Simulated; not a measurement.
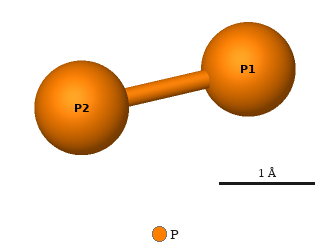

**Figure 1.** The structure as given in the input (ball-and-stick view, seen at a tilt; atoms are numbered from 1 in the order of the input). Bond lengths as drawn: P–P 1.92 Å.

**Single-point calculation, with input and output: P₂**

P₂, computed with revPBE0/6-31G*, RKS.

**Input**
```yaml
crystal:
  periodic: [false, false, false]
  atoms:
    - symbol: P
      position_ang: [-0.066250, -1.394070, -0.601450]
    - symbol: P
      position_ang: [0.157820, -1.923740, 1.232350]
basis:
  gaussian:
    orbitals: "6-31G*"
hamiltonian:
  xc: {name: revPBE0}
```

Machine: 1 thread of Intel Xeon @ 2.70GHz, 189 GiB of memory available, shared host.

Launch command:
```bash
dft run run.yaml --threads 1 --pin off --max-ram 2610MiB --events-out events.jsonl --progress --plain --runs-dir runs
```

**The program's output**
```
Functional definition: revPBE0
  name "revPBE0"
  parameter a = 0.25
  parameter kappa = 1.245
  parameter beta = 0.06672455060314922
  exchange = (1 - a)*pbe_x(kappa = kappa, mu = beta*pi^2/3) + a*exact_x
  correlation = pbe_c(beta = beta)
332 factors; integrals over basis functions are off by at most 7.6e-4 eV
mean field evaluation 1: about -18572.3341 eV, gradient 9.7e0 eV
mean field evaluation 2: about -18572.5021 eV, gradient 6.9e0 eV
mean field evaluation 4: about -18572.6614 eV, gradient 1.5e-1 eV
mean field evaluation 8: about -18572.6661 eV, gradient 9.7e-4 eV
mean field -18572.66606589 eV, -682.5328889162 hartree, gradient 1.4e-5 eV, S^2 0.000000; 0 other end points of the search recorded, 0 dependent functions left out
reference -18572.66608594 eV, -682.5328896532 hartree; 15, 15 occupied and 23, 23 virtual orbitals, 332 factors
Total energy: -18572.66608594 eV, -682.5328896532 hartree
```

**Key numbers**

| quantity | value |
| --- | --- |
| outcome | converged |
| total energy | −682.532890 hartree |
| basis functions | 38 |
| SCF solution under orbital rotations | stable |
| wall time | 0.63 s |
| peak memory | 0.082 GiB |
